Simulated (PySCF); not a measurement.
The calculation's input:

```
{"job": {"kind": "nmr", "xc": "PBE0", "basis": "pcSseg-1"}, "charge": 0, "multiplicity": 1}
O      2.175503     1.495552     1.088306
B      2.186227     0.376900     0.314005
O      3.247790    -0.464563     0.343765
Si     0.507089     0.095458    -0.782891
C     -0.624206    -1.368942    -0.331409
C     -1.489398    -0.918979     0.866234
Si    -1.848213     0.921973     0.610670
O     -0.449937     1.390195    -0.197702
H      1.348433     1.981522     0.950798
H      3.933257    -0.147316     0.946778
H      0.669983     0.215920    -2.265441
H     -0.062774    -2.292177    -0.115634
H     -1.262052    -1.585114    -1.205550
H     -2.394135    -1.536461     0.986341
H     -0.917758    -1.015659     1.806269
H     -3.055317     1.168966    -0.235701
H     -1.981619     1.694468     1.881133
```

Launched as:

```sh
OMP_NUM_THREADS=1 python probes_run.py task.json out
```

Geometry: PBE0-D3(BJ)/def2-SVP.

These are results of PySCF 2.14.0, PBE0/pcSseg-1, SCF density, gas phase, non-relativistic, not measurements.

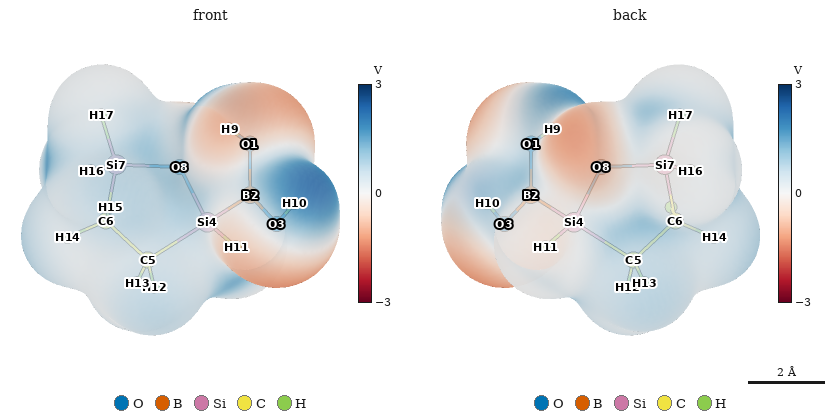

C₂H₉BO₃Si₂. The electrostatic potential painted on the density surface at 0.002 e/bohr³, seen from the front and from behind; red is negative and blue positive.

Q: Describe the electrostatic potential map.

A: The most negative region (about −1.3 V, or −30 kcal/mol for a unit charge) lies over O3 and O8, the most positive (about +2.3 V, or +53 kcal/mol for a unit charge) over H10.

Q: What dipole moment does the calculation give?

A: Its dipole moment is 1.37 D.

Run time: the PBE0/pcSseg-1 NMR shielding run behind this (17 atoms in its input) took 36 s of wall time on one thread of Arm Neoverse V2, with a peak memory of 0.98 GiB. The host was shared, so the time is rough.
